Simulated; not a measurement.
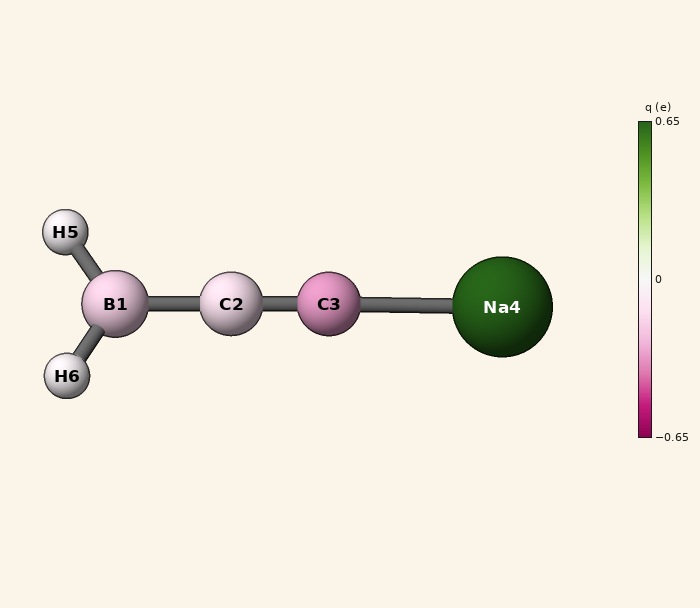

Atoms are coloured by their Mulliken charges. The geometry was computed by an optimisation with PBE-D4/def2-SVP. No frequency run is at hand to confirm it as a minimum. Properties computed with RKS PBE-D4/def2-SVP.

List the Mulliken charges.

| atom | value (e) |
| --- | --- |
| B1 | −0.16 |
| C2 | −0.11 |
| C3 | −0.31 |
| Na4 | 0.65 |
| H5 | −0.03 |
| H6 | −0.03 |

Mulliken values depend strongly on the basis set and can even reverse the polarity of a bond.

Cost: the run behind this (6 atoms in its input) needed 16 s of wall time on 2 threads of Arm Neoverse V2. The host was shared, so the time is rough. The program was a development build.
